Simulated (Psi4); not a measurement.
# GaBr (SMILES [Ga][Br]): TDA-PBE/6-31G(d) (spherical functions, save jk yes, sweep point 7)

We compute the excited states of GaBr. 

The results are computed with Psi4 1.11.

5 further runs of the same task are left out: 5 set aside as unsound or not needed.

## Step 1: Starting point

The species is GaBr (2 atoms), meant as a singlet with charge 0. SMILES: `[Ga][Br]`. The coordinates come from a PBE0-D4/def2-TZVP relaxation.

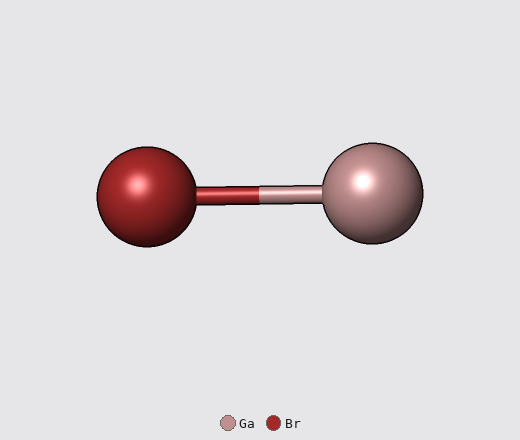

The structure, seen from a chosen angle (gallium pink, bromine red).

## Step 2: The excited states at TDA-PBE/6-31G(d) (spherical functions, save jk yes, sweep point 7)

Input file job.dat:

```
memory 1.6 GB

molecule mol {
  Ga     0.00000000     0.00000000     0.02613491
  Br     0.00000000     0.00000000     4.51289275
  units bohr
  symmetry c1
}

set basis 6-31G*
set puream true
set scf_type pk
set dft_radial_points 150
set dft_spherical_points 974
set save_jk true

from psi4.driver.procrouting.response.scf_response import tdscf_excitations
e, wfn = energy('pbe', return_wfn=True)
states = tdscf_excitations(wfn, states=4, tda=True)
print_variables()
```

Command:

```
$ psi4 -i job.dat -o job.out -n 1
```

job.out:

```text
[...]
  Running in c1 symmetry.
[...]
  Nuclear repulsion =  241.822723376575226
[...]
  Multiplicity = 1
[...]
  Nalpha       = 33
  Nbeta        = 33
[...]
    Number of basis functions: 64
[...]
   @RKS iter   1: -4495.66247157010366   -2.71535e+00   5.20906e-02 DIIS/ADIIS
[...]
   @RKS iter  10: -4497.81982295903435   -1.67365e-08   7.43654e-07 DIIS
[...]
    Orbital Energies [Eh]
    ---------------------
    Doubly Occupied:
       1A   -480.937847     2A   -370.957319     3A    -61.793268
       4A    -55.708926     5A    -55.707990     6A    -55.707990
       7A    -45.385534     8A    -40.231856     9A    -40.231856
      10A    -40.230240    11A     -8.399092    12A     -6.270473
      13A     -6.266811    14A     -6.266811    15A     -5.313549
      16A     -3.639425    17A     -3.639425    18A     -3.634405
      19A     -2.453808    20A     -2.452642    21A     -2.452642
      22A     -2.449848    23A     -2.449848    24A     -0.754574
      25A     -0.753631    26A     -0.753630    27A     -0.750067
      28A     -0.750067    29A     -0.677423    30A     -0.369393
      31A     -0.257119    32A     -0.257119    33A     -0.235493
[...]
  @RKS Final Energy: -4497.81982295903435
   => Energetics <=
    Nuclear Repulsion Energy =            241.8227233765752260
    One-Electron Energy =               -6747.2976204144788426
    Two-Electron Energy =                2173.2631870653976875
    DFT Exchange-Correlation Energy =    -165.6081129865289938
    Empirical Dispersion Energy =           0.0000000000000000
    VV10 Nonlocal Energy =                  0.0000000000000000
    Total Energy =                      -4497.8198229590343544
[...]
 Multipole Moments:
 ------------------------------------------------------------------------------------
     Multipole            Electronic (a.u.)      Nuclear  (a.u.)        Total (a.u.)
 ------------------------------------------------------------------------------------
 L = 1.  Multiply by 2.5417464519 to convert [e a0] to [Debye]
 Dipole X            :         -0.0000000            0.0000000           -0.0000000
 Dipole Y            :          0.0000000            0.0000000            0.0000000
 Dipole Z            :          0.1685590           -1.0340572           -0.8654982
 Magnitude           :                                                    0.8654982
[...]
**********                               WARNING                                **********
**********       The names of excited state variables changed between 1.5       **********
[...]
**********                               WARNING                                **********
**********  Length-gauge rotatory strengths are **NOT** gauge-origin invariant  **********
[...]
                                    Excitation Energy         Total Energy        Oscillator Strength             Rotatory Strength
[...]
Excited State    1 (1 A):   0.16404 au   277.75 nm f = 0.0000
[...]
Excited State    2 (1 A):   0.16466 au   276.72 nm f = 0.0690
[...]
Excited State    3 (1 A):   0.16466 au   276.72 nm f = 0.0690
[...]
Excited State    4 (1 A):   0.16726 au   272.41 nm f = 0.0000
[...]
**********                               WARNING                                **********
**********       The names of excited state variables changed between 1.5       **********
[...]
```

It took 17 s on 1 thread of Intel Xeon at 2.70GHz, shared host; peak memory 0.61 GiB.

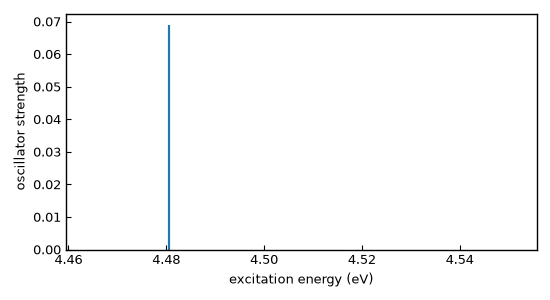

Vertical excitations as sticks.

The roots found:

```
excited state  energy (eV)  strength  label
            1        4.464    0.0000    A 1
            2        4.481    0.0690    A 1
            3        4.481    0.0690    A 1
            4        4.551    0.0000    A 1
```

## Step 3: Outcome

Level: TDA-PBE/6-31G* (spherical functions, save jk yes, sweep point 7).

| quantity | value |
| --- | --- |
| ground-state or mean-field energy | -4497.81982 Eh |
| dipole moment (PBE Kohn–Sham density) | 2.20 D |
| HOMO energy (PBE Kohn–Sham orbitals) | -6.41 eV |
| LUMO energy (PBE Kohn–Sham orbitals) | -2.53 eV |
| HOMO–LUMO gap (PBE Kohn–Sham orbitals) | 3.88 eV |
| lowest excitation energy | 4.46 eV |

What this shows: The brightest of the 4 transitions from the ground state lies at 4.48 eV (277 nm, f = 0.138, degenerate roots summed); the lowest, at 4.46 eV, has f = 0.000.
